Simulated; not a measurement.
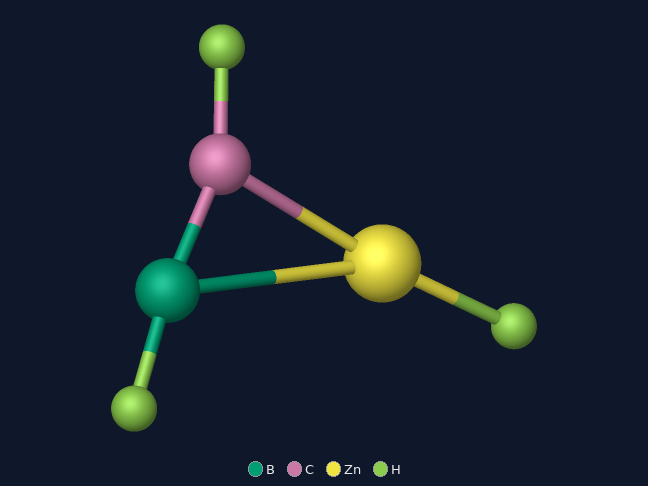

Computed geometry: PBE0-D4/def2-TZVP optimisation. No frequency run is at hand to confirm it as a minimum. Level of theory: RKS PBE0-D4/def2-TZVPP.

What does the calculation give?

The species is CH₃BZn.
- HOMO energy (Kohn–Sham orbital): −6.97 eV
- LUMO energy (Kohn–Sham orbital): −1.39 eV
- HOMO–LUMO gap: 5.58 eV

The PBE0-D4/def2-TZVPP run behind this (6 atoms in its input) took 2.6 s of wall time on 2 threads of Arm Neoverse V2. The host was shared, and the program was a development build.
